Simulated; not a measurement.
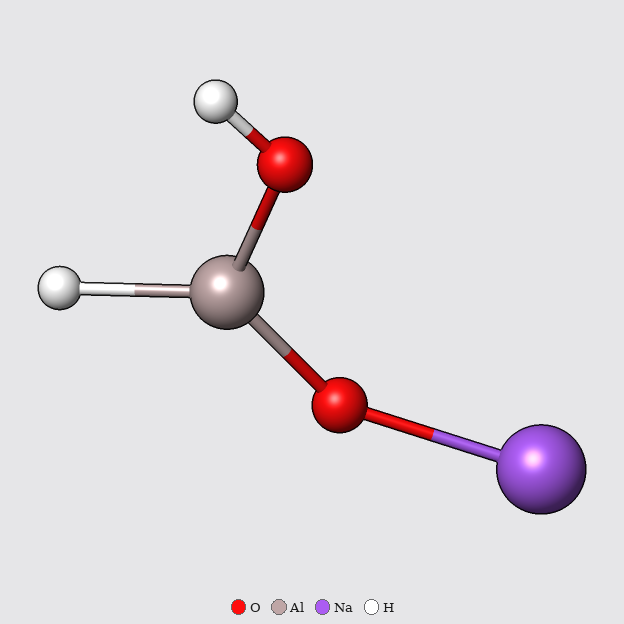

A ball-and-stick model of a molecule. Every bond is drawn as one stick, whatever its order.

The computed structure is the end point of a PBE0-D4/def2-TZVP optimisation. No frequency run is at hand to confirm it as a minimum.

Describe the molecule.

Formula AlH₂NaO₂. SMILES: `[OH][AlH][O][Na]`. The point group is Cs. All atoms lie on one plane. Coordination: 2 O bent; 1 Al trigonal planar.

The parts below concern this one geometry. Atoms keep their numbers from picture to picture.

Electronic properties

No frequency run is at hand to confirm it as a minimum. Properties computed with RKS PBE0-D4/def2-TZVPP.

Predict the main results.

- HOMO energy (Kohn–Sham orbital): −6.19 eV
- LUMO energy (Kohn–Sham orbital): −1.46 eV
- HOMO–LUMO gap: 4.73 eV

Dipole moment

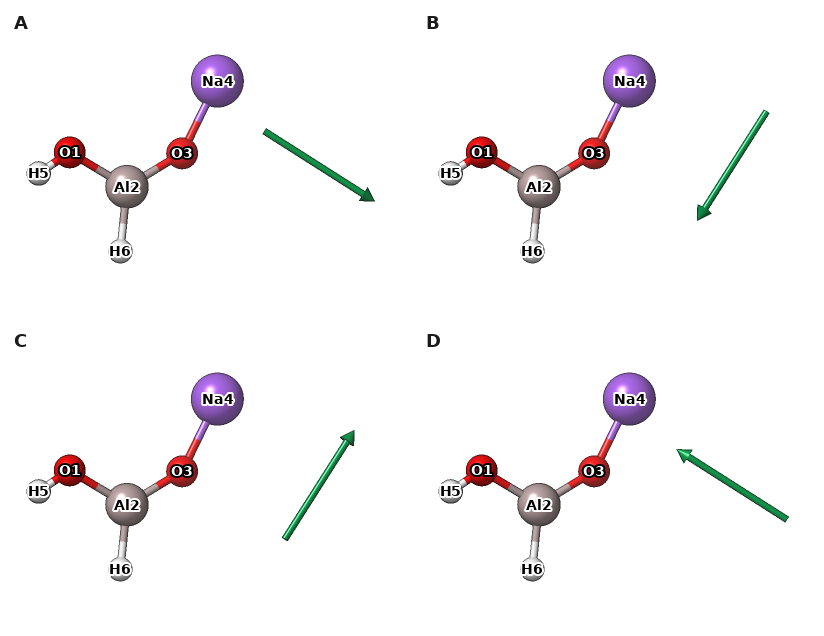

The same molecule four times, each with an arrow. No frequency run is at hand to confirm it as a minimum. Level of theory: RKS PBE0-D4/def2-TZVP.

Which arrow points along the dipole moment, from the negative to the positive end?

Answer. C. The dipole moment is 7.68 D; it points from the side of H6 to the side of Na4 (the outermost atoms at the two ends).

Charges

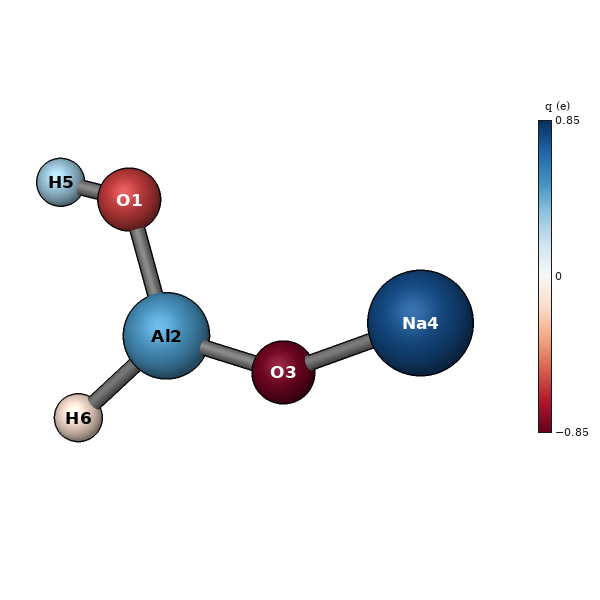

Atoms are coloured by their Mulliken charges. No frequency run is at hand to confirm it as a minimum. Level of theory: RKS PBE0-D4/def2-TZVP.

Give the Mulliken charges atom by atom.

| atom | value (e) |
| --- | --- |
| O1 | −0.60 |
| Al2 | 0.50 |
| O3 | −0.82 |
| Na4 | 0.76 |
| H5 | 0.30 |
| H6 | −0.14 |

Mulliken values depend strongly on the basis set and can even reverse the polarity of a bond.

Wall-clock times with 6 atoms in the input: PBE0-D4/def2-TZVPP, 2.5 s; PBE0-D4/def2-TZVP relaxation, 62 s. They ran on 2 threads of Arm Neoverse V1. Launch command: `dft run in.yaml --threads 2 --pin off --events-out ev --progress --plain --max-ram 4352MiB`. This isn't a like-for-like benchmark. The hosts were shared, and the program was a development build.
